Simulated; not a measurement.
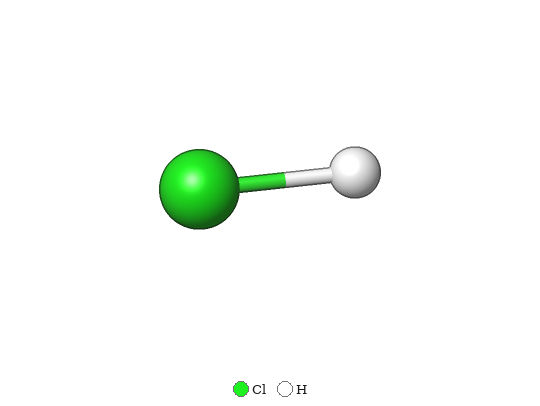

Ball-and-stick drawing of a structure.

The computed structure is the end point of a PBE0-D4/def2-TZVP optimisation.

What does the picture show?

The molecule is HCl. This geometry has C∞v symmetry.

Time and hardware: a run of the PBE0-D4/def2-TZVP relaxation behind this (2 atoms in its input) took 0.5 s (wall time) on 4 threads of Arm Neoverse V2. The host was shared, and the program was a development build.
